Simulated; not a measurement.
**Scatterers in a linear Na chain**

Wanted: T(E), conductance and thermopower of the chain with each of a few defects.

Main program and level: unnamed code; DFT PBE, plane waves, PAW; relaxation of a chain's period, in the first sound run; inputs show where later runs differ.

## (1) Set-up

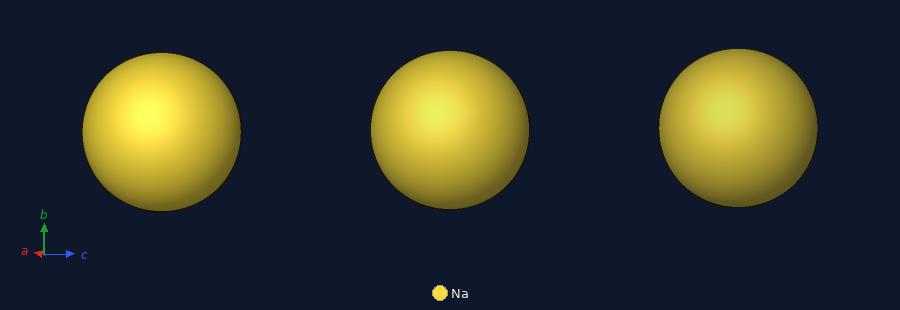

The cell as given, from the side, with the c axis across the page (sodium yellow). 1×1×2 cells are drawn. Some periodic images of atoms are drawn too.

The cell holds 1 atom: 1 Na. Its edges and angles: a = 7.500 Å, b = 7.500 Å, c = 3.088 Å, α = 90.0°, β = 90.0°, γ = 90.0°. Vacuum lies along a and b. The structure's axis is c.

Coordinates:

```cif
data_structure
_symmetry_space_group_name_H-M 'P 1'
_symmetry_Int_Tables_number 1
_cell_length_a 7.5000
_cell_length_b 7.5000
_cell_length_c 3.0876
_cell_angle_alpha 90.000
_cell_angle_beta 90.000
_cell_angle_gamma 90.000
_cell_volume 173.68
loop_
_atom_site_label
_atom_site_type_symbol
_atom_site_fract_x
_atom_site_fract_y
_atom_site_fract_z
_atom_site_occupancy
Na1 Na 0.50000 0.50000 0.00000 1
```

## (2) The relaxed wire

Band widths follow the bond lengths, so the chain is relaxed first. The atoms and the third cell vector are free; the box across stays fixed as vacuum. Moments are seeded so that a magnetic state can form if it lies lower. A Fermi-Dirac smearing is set since the result may be a metal. The pressure printed is a third of the stress's trace over the whole box, vacuum included; only the stress along the axis is relaxed.

Contents of input.yaml:

```yaml
crystal:
  lattice:
    - [7.5, 0.0, 0.0]
    - [0.0, 7.5, 0.0]
    - [0.0, 0.0, 3.0876]
  atoms:
    - { symbol: Na, position: [0.5, 0.5, 0.0], spin: 0.5 }
magnetization:
  spin_polarized: true
kpoints:
  mp_grid: { grid: [1, 1, 26] }
scf:
  occupations: { method: fermi_dirac, width: 0.05 }
hamiltonian:
  xc: pbe
relax:
  cell: { fix: [a, b, alpha, beta, gamma] }
  max_steps: 60
```

Launch:

```
dft run input.yaml --threads 4 --pin off --max-ram 8192MiB --backend cpu --events-out ev --progress --plain --runs-dir out
```

Numbers of over 12 decimals in the logs are rounded to 6 here.

What it wrote:

```text
Engine: dft, x86_64-unknown-linux-gnu
Pseudopotentials: kind: paw
Pseudopotential: Na, paw, valence charge 9, recommended cutoff 420 eV (normal), Na.paw
Functional definition: PBE
  parameter kappa = 0.804
  parameter beta = 0.066725
  exchange = pbe_x(kappa = kappa, mu = beta*pi^2/3)
  correlation = pbe_c(beta = beta)
Crystal: 1 atoms, lattice volume = 173.678 Å³
Basis set: ecut = 420 eV, 3395 PW (Γ), exchange–correlation on 108×108×48 points (8 copies of the dense FFT grid, shifted against one another)
Bands: 9, of which v1, the nominal top of the filled ones, is band 5 counted from 1 (4 counted from 0)
Symmetry: 16 space group operations
Space group: P4/mmm (ITA 123), of the structure as read, at distance tolerance 5.6e-5 Å
Magnetic group: BNS 123.339 (UNI 999), of the structure as read, at distance tolerance 5.6e-5 Å
k-points: 14 of 26
Non-local potential: Na, projectors of the file, l = 0: 3, l = 1: 2, l = 2: 1
PAW form: soft (Blöchl's): semilocal exchange-correlation on the pseudo side does not see the compensation charge
PAW one-centre angular grid: Na, 110 points (default); XC on 64 Gauss nodes
Initial density: superposition of atomic densities (neutral atoms: chi_scale 0, normalization atom)
Starting moments: Σ|m| = 0.5 μB on 1 of 1 site
Initial wavefunctions: pseudopotential atomic-orbital guess
Functional: x = pbe(κ = 0.804, μ = 0.219515), c = pbe(β = 0.066725)
iter 1 solved again at ethr=1.01e-4 eV; its pass at ethr=3.10e-3 eV (dr2=9.09e-3 eV) is discarded
SCF iter   1: F=—  HF=-1485.818324 eV  |F-HF|=—  |Δ(HF+E_count)|=         —  Δρ=1.68e-2 (↑1.68e-2 ↓1.58e-2)  dr2=9.38e-3  dr2_m=4.23e-1  M=0.015 μB ∫|m|=0.032 μB  β_m=0.30  ethr=1.01e-4  ⟨swp⟩=1.1  Hψ=2021  notcnv=0
preconditioner: auto → none  [insulator: Δε(μ)=0.205 eV  Ē_g=4.126 eV  σ=0.050 eV  W_gap=0.77  n_scr=8 (ndim 8)  ℏωp=2.8 eV  f_vac=0.529  D(μ)=0.36/eV (n_scr^D=0)  ε∞_Penn≈1.5]
SCF iter   2: F=—  HF=-1485.868449 eV  |F-HF|=—  |Δ(HF+E_count)|=   5.01e-2  Δρ=1.18e-2 (↑1.18e-2 ↓1.14e-2)  dr2=4.63e-3  dr2_m=2.14e-1  M=0.011 μB ∫|m|=0.023 μB  β_m=0.30  ethr=1.01e-4  ⟨swp⟩=2.5  Hψ=379  notcnv=0
SCF iter   3: F=—  HF=-1485.895740 eV  |F-HF|=—  |Δ(HF+E_count)|=   2.73e-2  Δρ=8.40e-3 (↑8.12e-3 ↓8.40e-3)  dr2=1.22e-4  dr2_m=1.09e-1  M=0.007 μB ∫|m|=0.017 μB  β_m=0.30  ethr=5.15e-5  ⟨swp⟩=2.0  Hψ=433  notcnv=0
SCF iter   4: F=—  HF=-1485.907960 eV  |F-HF|=—  |Δ(HF+E_count)|=   1.22e-2  Δρ=5.91e-3 (↑5.87e-3 ↓5.91e-3)  dr2=7.17e-6  dr2_m=5.52e-2  M=0.005 μB ∫|m|=0.012 μB  β_m=0.30  ethr=1.36e-6  ⟨swp⟩=2.0  Hψ=366  notcnv=0
SCF iter   5: F=—  HF=-1485.914122 eV  |F-HF|=—  |Δ(HF+E_count)|=   6.16e-3  Δρ=4.20e-3 (↑4.20e-3 ↓4.19e-3)  dr2=1.98e-6  dr2_m=2.80e-2  M=0.004 μB ∫|m|=0.009 μB  β_m=0.30  ethr=7.96e-8  ⟨swp⟩=2.0  Hψ=381  notcnv=0
SCF iter   6: F=—  HF=-1485.917242 eV  |F-HF|=—  |Δ(HF+E_count)|=   3.12e-3  Δρ=2.99e-3 (↑2.99e-3 ↓2.99e-3)  dr2=1.74e-8  dr2_m=1.43e-2  M=0.003 μB ∫|m|=0.007 μB  β_m=0.30  ethr=2.20e-8  ⟨swp⟩=2.2  Hψ=386  notcnv=0
Mixer restart at iter 6: flushing history
spin-set hold released at iteration 6 (site moments contracting): the magnetisation degrees of freedom join the quasi-Newton model from the next iteration; the mixer history was flushed
SCF iter   7: F=—  HF=-1485.918821 eV  |F-HF|=—  |Δ(HF+E_count)|=   1.58e-3  Δρ=2.14e-3 (↑2.14e-3 ↓2.14e-3)  dr2=7.90e-9  dr2_m=7.26e-3  M=0.002 μB ∫|m|=0.005 μB  β_m=0.65  ethr=1.93e-10  ⟨swp⟩=3.0  Hψ=507  notcnv=0
SCF iter   8: F=—  HF=-1485.920456 eV  |F-HF|=—  |Δ(HF+E_count)|=   1.63e-3  Δρ=2.37e-5 (↑2.37e-5 ↓2.34e-5)  dr2=2.80e-9  dr2_m=8.82e-7  M=0.000 μB ∫|m|=0.000 μB  β_m=0.82  ethr=8.77e-11  ⟨swp⟩=4.7  Hψ=636  notcnv=0
SCF iter   9: F=—  HF=-1485.920457 eV  |F-HF|=—  |Δ(HF+E_count)|=   9.65e-7  Δρ=5.74e-6 (↑5.32e-6 ↓5.74e-6)  dr2=6.57e-10  dr2_m=4.84e-8  M=0.000 μB ∫|m|=0.000 μB  β_m=0.91  ethr=3.12e-11  ⟨swp⟩=3.6  Hψ=636  notcnv=0
SCF iter  10: F=—  HF=-1485.920457 eV  |F-HF|=—  |Δ(HF+E_count)|=   1.40e-7  Δρ=7.38e-7 (↑7.38e-7 ↓6.18e-7)  dr2=1.12e-9  dr2_m=1.64e-10  M=0.000 μB ∫|m|=0.000 μB  β_m=0.77  ethr=7.30e-12  ⟨swp⟩=3.5  Hψ=632  notcnv=0
SCF iter  11: F=—  HF=-1485.920457 eV  |F-HF|=—  |Δ(HF+E_count)|=  4.65e-10  Δρ=2.40e-7 (↑2.31e-7 ↓2.40e-7)  dr2=4.01e-12  dr2_m=8.63e-11  M=0.000 μB ∫|m|=0.000 μB  β_m=0.88  ethr=7.30e-12  ⟨swp⟩=3.0  Hψ=591  notcnv=0
SCF iter  12: F=-1485.920457 eV  HF=-1485.920457 eV  |F-HF|=2.27e-11  |Δ(HF+E_count)|=   1.72e-9  Δρ=2.16e-8 (↑2.07e-8 ↓2.16e-8)  dr2=8.76e-15  dr2_m=7.07e-13  M=0.000 μB ∫|m|=0.000 μB  ethr=1.00e-12  ⟨swp⟩=2.5  Hψ=506  notcnv=0
WARN: the starting moments were not kept: the SCF closed with an absolute magnetisation of 1.1e-6 μB, where they sum to 0.5 μB in size (1 site). That is at most 0.1 of that sum. Measured as dr2_m measures the in/out step, that magnetisation stands 1.2e-13 eV from none, at or under the dr2_threshold of 1.0e-7 eV: it is no larger than a step whose dr2_m would equal this threshold. The system may hold no moment; this SC [...]
SCF 1 converged in 12 iterations: F = -1485.920457 eV  dr2 = 8.76e-15
  greatest PAW one-centre occupation: 0.999 electrons in one spin orbital (limit 2), on the Na atom at site 0 (counted from 0), in its partial waves of l = 0
relax step   1: F+E_penalty+E_count = -1485.92045711 eV  Δ(F+E_penalty+E_count) = +0.000e0 eV  max|allowed force component| = 0.000e0 eV/Å  Δτ_max = 0.0000 Å  P = -0.059 GPa  Ω = 173.678 Å³  fix = [a, b, alpha, beta, gamma]  reactions: a -0.377, b -0.377 GPa  (12 SCF iters, dr2 threshold 1.00e-7 eV, accepted)
Crystal: 1 atoms, lattice volume = 175.344 Å³
Basis set: ecut = 420 eV, 3435 PW (Γ), exchange–correlation on 108×108×48 points (8 copies of the dense FFT grid, shifted against one another)
Initial density: handed on by an earlier stage of this run
Starting moments: Σ|m| = 0.5 μB on 1 of 1 site; this step starts from the density that it was given
Initial wavefunctions: those handed on with the density
iter 1 solved again at ethr=8.76e-8 eV; its pass at ethr=3.10e-3 eV (dr2=7.88e-6 eV) is discarded
SCF iter   1: F=—  HF=-1485.926026 eV  |F-HF|=—  |Δ(HF+E_count)|=         —  Δρ=1.51e-4 (↑1.51e-4 ↓1.38e-4)  dr2=5.59e-6  dr2_m=3.31e-5  M=-0.000 μB ∫|m|=0.001 μB  β_m=0.30  ethr=8.76e-8  ⟨swp⟩=3.2  Hψ=2247  notcnv=0
preconditioner: auto → none  [insulator: Δε(μ)=0.297 eV  Ē_g=4.081 eV  σ=0.050 eV  W_gap=0.90  n_scr=8 (ndim 8)  ℏωp=2.8 eV  f_vac=0.553  D(μ)=0.28/eV (n_scr^D=0)  ε∞_Penn≈1.5]
[...]
preconditioner: auto → none  [insulator: Δε(μ)=0.256 eV  Ē_g=3.830 eV  σ=0.050 eV  W_gap=0.86  n_scr=8 (ndim 8)  ℏωp=2.7 eV  f_vac=0.540  D(μ)=0.41/eV (n_scr^D=0)  ε∞_Penn≈1.5]
SCF iter   2: F=—  HF=-1485.939564 eV  |F-HF|=—  |Δ(HF+E_count)|=   9.26e-4  Δρ=7.61e-5 (↑7.61e-5 ↓7.61e-5)  dr2=1.10e-5  dr2_m=7.19e-13  M=-0.000 μB ∫|m|=0.000 μB  β_m=0.34  ethr=2.02e-6  ⟨swp⟩=1.9  Hψ=358  notcnv=0
SCF iter   3: F=—  HF=-1485.942368 eV  |F-HF|=—  |Δ(HF+E_count)|=   2.80e-3  Δρ=4.71e-5 (↑4.71e-5 ↓4.71e-5)  dr2=1.10e-5  dr2_m=3.80e-13  M=-0.000 μB ∫|m|=0.000 μB  β_m=0.49  ethr=1.22e-7  ⟨swp⟩=2.4  Hψ=372  notcnv=0
SCF iter   4: F=—  HF=-1485.945036 eV  |F-HF|=—  |Δ(HF+E_count)|=   2.67e-3  Δρ=2.67e-5 (↑2.67e-5 ↓2.66e-5)  dr2=1.48e-5  dr2_m=1.51e-13  M=-0.000 μB ∫|m|=0.000 μB  β_m=0.75  ethr=1.22e-7  ⟨swp⟩=2.3  Hψ=368  notcnv=0
SCF iter   5: F=—  HF=-1485.946834 eV  |F-HF|=—  |Δ(HF+E_count)|=   1.80e-3  Δρ=1.03e-5 (↑1.03e-5 ↓1.03e-5)  dr2=5.86e-6  dr2_m=4.12e-14  M=-0.000 μB ∫|m|=0.000 μB  β_m=0.87  ethr=1.22e-7  ⟨swp⟩=2.1  Hψ=364  notcnv=0
SCF iter   6: F=—  HF=-1485.947088 eV  |F-HF|=—  |Δ(HF+E_count)|=   2.54e-4  Δρ=4.49e-6 (↑4.49e-6 ↓4.49e-6)  dr2=1.44e-6  dr2_m=5.92e-15  M=-0.000 μB ∫|m|=0.000 μB  β_m=0.82  ethr=6.51e-8  ⟨swp⟩=1.9  Hψ=332  notcnv=0
SCF iter   7: F=—  HF=-1485.947092 eV  |F-HF|=—  |Δ(HF+E_count)|=   4.57e-6  Δρ=2.52e-6 (↑2.52e-6 ↓2.52e-6)  dr2=4.35e-7  dr2_m=3.64e-15  M=-0.000 μB ∫|m|=0.000 μB  β_m=0.91  ethr=1.60e-8  ⟨swp⟩=1.6  Hψ=270  notcnv=0
SCF iter   8: F=—  HF=-1485.947093 eV  |F-HF|=—  |Δ(HF+E_count)|=   7.51e-7  Δρ=9.20e-7 (↑9.20e-7 ↓9.19e-7)  dr2=4.26e-8  dr2_m=4.21e-16  M=-0.000 μB ∫|m|=0.000 μB  β_m=0.95  ethr=4.83e-9  ⟨swp⟩=1.6  Hψ=270  notcnv=0
SCF iter   9: F=—  HF=-1485.947093 eV  |F-HF|=—  |Δ(HF+E_count)|=   1.32e-7  Δρ=2.81e-7 (↑2.80e-7 ↓2.81e-7)  dr2=5.84e-9  dr2_m=5.63e-15  M=0.000 μB ∫|m|=0.000 μB  β_m=0.98  ethr=4.74e-10  ⟨swp⟩=1.7  Hψ=271  notcnv=0
SCF iter  10: F=—  HF=-1485.947093 eV  |F-HF|=—  |Δ(HF+E_count)|=   2.84e-8  Δρ=1.68e-7 (↑1.68e-7 ↓1.68e-7)  dr2=2.05e-9  dr2_m=3.72e-15  M=-0.000 μB ∫|m|=0.000 μB  β_m=0.99  ethr=6.49e-11  ⟨swp⟩=1.6  Hψ=270  notcnv=0
SCF iter  11: F=—  HF=-1485.947093 eV  |F-HF|=—  |Δ(HF+E_count)|=   2.91e-9  Δρ=1.37e-8 (↑1.37e-8 ↓1.37e-8)  dr2=1.57e-11  dr2_m=1.59e-17  M=-0.000 μB ∫|m|=0.000 μB  β_m=0.93  ethr=2.27e-11  ⟨swp⟩=1.6  Hψ=270  notcnv=0
SCF iter  12: F=—  HF=-1485.947181 eV  |F-HF|=—  |Δ(HF+E_count)|=   8.81e-5  Δρ=3.36e-7 (↑3.36e-7 ↓3.36e-7)  dr2=3.70e-9  dr2_m=9.58e-19  M=-0.000 μB ∫|m|=0.000 μB  β_m=0.93  ethr=1.00e-12  ⟨swp⟩=6.8  Hψ=917  notcnv=0
SCF iter  13: F=—  HF=-1485.947181 eV  |F-HF|=—  |Δ(HF+E_count)|=  7.96e-10  Δρ=3.34e-7 (↑3.34e-7 ↓3.34e-7)  dr2=3.69e-9  dr2_m=1.70e-18  M=-0.000 μB ∫|m|=0.000 μB  β_m=0.60  ethr=1.00e-12  ⟨swp⟩=1.5  Hψ=266  notcnv=0
SCF iter  14: F=—  HF=-1485.947181 eV  |F-HF|=—  |Δ(HF+E_count)|=   4.47e-9  Δρ=3.28e-7 (↑3.28e-7 ↓3.28e-7)  dr2=3.57e-9  dr2_m=9.21e-17  M=-0.000 μB ∫|m|=0.000 μB  β_m=0.39  ethr=1.00e-12  ⟨swp⟩=1.6  Hψ=270  notcnv=0
SCF iter  15: F=—  HF=-1485.947181 eV  |F-HF|=—  |Δ(HF+E_count)|=   5.61e-9  Δρ=3.37e-7 (↑3.37e-7 ↓3.37e-7)  dr2=3.78e-9  dr2_m=6.23e-17  M=-0.000 μB ∫|m|=0.000 μB  β_m=0.20  ethr=1.00e-12  ⟨swp⟩=1.6  Hψ=270  notcnv=0
SCF iter  16: F=—  HF=-1485.947181 eV  |F-HF|=—  |Δ(HF+E_count)|=   5.79e-8  Δρ=2.15e-7 (↑2.15e-7 ↓2.15e-7)  dr2=1.53e-9  dr2_m=3.63e-15  M=0.000 μB ∫|m|=0.000 μB  β_m=0.23  ethr=1.00e-12  ⟨swp⟩=2.3  Hψ=288  notcnv=0
SCF iter  17: F=—  HF=-1485.947181 eV  |F-HF|=—  |Δ(HF+E_count)|=   1.27e-8  Δρ=1.75e-7 (↑1.75e-7 ↓1.75e-7)  dr2=1.00e-9  dr2_m=4.58e-15  M=0.000 μB ∫|m|=0.000 μB  β_m=0.34  ethr=1.00e-12  ⟨swp⟩=1.9  Hψ=276  notcnv=0
SCF iter  18: F=—  HF=-1485.947181 eV  |F-HF|=—  |Δ(HF+E_count)|=   1.82e-8  Δρ=9.66e-8 (↑9.66e-8 ↓9.64e-8)  dr2=2.99e-10  dr2_m=4.88e-15  M=0.000 μB ∫|m|=0.000 μB  β_m=0.67  ethr=1.00e-12  ⟨swp⟩=2.0  Hψ=280  notcnv=0
SCF iter  19: F=-1485.947181 eV  HF=-1485.947181 eV  |F-HF|=1.47e-10  |Δ(HF+E_count)|=   7.95e-9  Δρ=9.39e-9 (↑9.39e-9 ↓9.26e-9)  dr2=1.56e-12  dr2_m=1.28e-15  M=0.000 μB ∫|m|=0.000 μB  ethr=1.00e-12  ⟨swp⟩=3.4  Hψ=910  notcnv=0
the starting moments were not kept: the SCF closed with an absolute magnetisation of 1.8e-8 μB, where they sum to 0.5 μB in size (1 site). That is at most 0.1 of that sum. Measured as dr2_m measures the in/out step, that magnetisation stands 2.3e-17 eV from none, at or under the dr2_threshold of 1.0e-11 eV: it is no larger than a step whose dr2_m would equal this threshold.
The SCF converged. Along the directions that its mixing steps explored, a Ritz value of the dielectric operator 1 − χ₀K read negative at each of the last 4 readings (its real part and the size of its imaginary part sum to between -16 and -0.067).
SCF 6 converged in 19 iterations: F = -1485.947181 eV  dr2 = 1.56e-12
relax step   6: F+E_penalty+E_count = -1485.94718147 eV  Δ(F+E_penalty+E_count) = -2.376e-4 eV  max|allowed force component| = 0.000e0 eV/Å  Δτ_max = 0.0000 Å  P = -0.236 GPa  Ω = 189.541 Å³  fix = [a, b, alpha, beta, gamma]  reactions: a -0.359, b -0.359 GPa  stress off target by 1.18e-2 GPa on what of the cell is left free  SCF on the basis re-selected at this cell (its energy is not comparable with the rows above)  (19 SCF iters)
basis re-selected at this cell: Δ(F+E_penalty+E_count) = -2.376e-4 eV, ΔP = +0.004 GPa vs the last step (what re-selecting the basis moved, of the pressure what is left beyond the Pulay correction that the steps carried, after the strain that the cell walked since its last selection, with what the two solves' SCF thresholds leave and, on support functions, any second-order correction that the steps lacked; it is no measure of the basis error at this ecutwfc). This SCF's stress stands 1.18e-2 GPa from its target on what of the cell is left free (relax.cell.stress_tol is 5.00e-2 GPa) and its largest allowed force component is 0.00e0 eV/Å (relax.f_tol is 1.00e-2 eV/Å): [rest of the remark cut]
SCF converged after 19 iterations
Magnetization: 0.0000 μB (4.5000 up, 4.5000 down)
Absolute magnetization: 0.0000 μB (∫|ρ↑−ρ↓|, with the PAW one-centre terms)
Spin contamination: 0.0000 ħ² per cell (⟨S²⟩ above its minimum at these occupations)
Per-site moments (μB) at R_I (Å): [(1.5060207050284098e-9, 1.389965)]
Free energy (F): -1485.947181 eV
Harris-Foulkes:  -1485.947181 eV  (|F-HF|=1.47e-10)
Internal energy: -1485.943128 eV  (E = F + TS)
E sigma→0 (E₀):  -1485.945155 eV
Entropy (-TS):   -0.004054 eV (-4.054 meV/atom)
Fermi energy:    -2.214250 eV
--- Per-component energies (eV) ---
  E_band       = -279.715643
  E_kinetic    = 119.350082
  E_local      = -1979.769391  (includes V_loc(G=0)·N_el)
  E_nonlocal   = 115.023983
  E_hartree    = 776.922704
  E_xc         = -37.435591
  E_vxc        = -48.057184  (∫ρ·V_xc dr)
  E_paw        = -263.225140  (= ΣΔE_a)
  E_vpaw       = -40.108540  (= ΣTr[D̂ρ^β])
  E_aug_tail   = -0.000032  (compensation charges beyond the density's cutoff)
  E_ewald      = -216.809743
  E_smearing   = -0.004054  (= −TS)
  E_closure    = -0.000000  (closes the sum)
  Σ components = -1485.947181   (vs F -1485.947181, Δ=0.00e0)
--- Forces (eV/Å), atoms counted from 1 ---
  atom   1  Na    -0.00000000    -0.00000000    -0.00000000
  max |Σ_I F_I| component: 3.79e-29 eV/Å
--- Stress (GPa, compression-positive) ---
       -0.359217       0.000000      -0.000000
        0.000000      -0.359217       0.000000
       -0.000000       0.000000       0.011793
  P = ⅓ Tr σ = -0.2355 GPa (-2.355 kbar)
--- Relaxed structure (5 steps of the walk, 5 accepted, 1 SCFs on fresh bases) ---
  F+E_penalty+E_count = -1485.94718147 eV   max|allowed force component| = 0.000e0 eV/Å   (the final SCF, on the basis selected at the relaxed cell)
  cell:  # Å, volume = 189.5407 Å³
    - [7.5, 0.0, 0.0]
    - [0.0, 7.5, 0.0]
    - [0.0, 0.0, 3.369613]
  atoms:
    - { symbol: Na, position: [0.5, 0.5, 0.0] }
```

Run time: 6.3 s. Hardware: 4 threads of AMD EPYC 7R13 (Zen 3), shared host; peak memory 0.46 GiB; 22 s of CPU time.

Step by step:

| step | energy less that of the first step (eV) | largest force component (eV/Å) | pressure (GPa) | volume (Å³) |
| --- | --- | --- | --- | --- |
| 1 | 0.0000 | 0.0000 | -0.06 | 173.68 |
| 2 | -0.0056 | 0.0000 | -0.08 | 175.34 |
| 3 | -0.0233 | 0.0000 | -0.18 | 183.81 |
| 4 | -0.0264 | 0.0000 | -0.23 | 188.57 |
| 5 | -0.0265 | 0.0000 | -0.24 | 189.54 |
| 6* | -0.0267 | 0.0000 | -0.24 | 189.54 |

Relaxation steps marked * repeat the geometry before them on a plane-wave basis chosen anew for their cell, so energy and pressure can jump there.

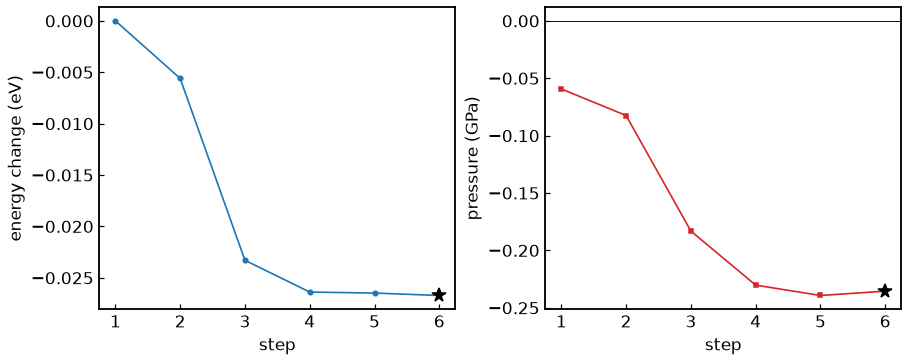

Energy and pressure along the relaxation. Stars mark steps on a basis chosen anew.

| cell as run | before | after | change |
| --- | --- | --- | --- |
| c (Å) | 3.088 | 3.370 | +9.1 % |

Final coordinates:

```
Na
1.0
     7.50000    0.00000    0.00000
     0.00000    7.50000    0.00000
     0.00000    0.00000    3.36961
Na
1
Direct
  0.50000 0.50000 0.00000
```

Numbers from this step:

```yaml
energy_at_zero_smearing: -1485.9452 eV
cell_length_along_the_wire: 3.370 Å
```

The cell's length comes to 3.370 Å with no moment.

(Continued in part 2 of 6.)

[Logs are printed without paths, hosts, clocks, repeated set-up lines and the standing remarks that a program may print on its own settings, such as how far it seeks lower states.]

[Hosts, paths, dates, database ids (printed as entryN), source tags and the programs' standing remarks are cut or masked in the printed files.]
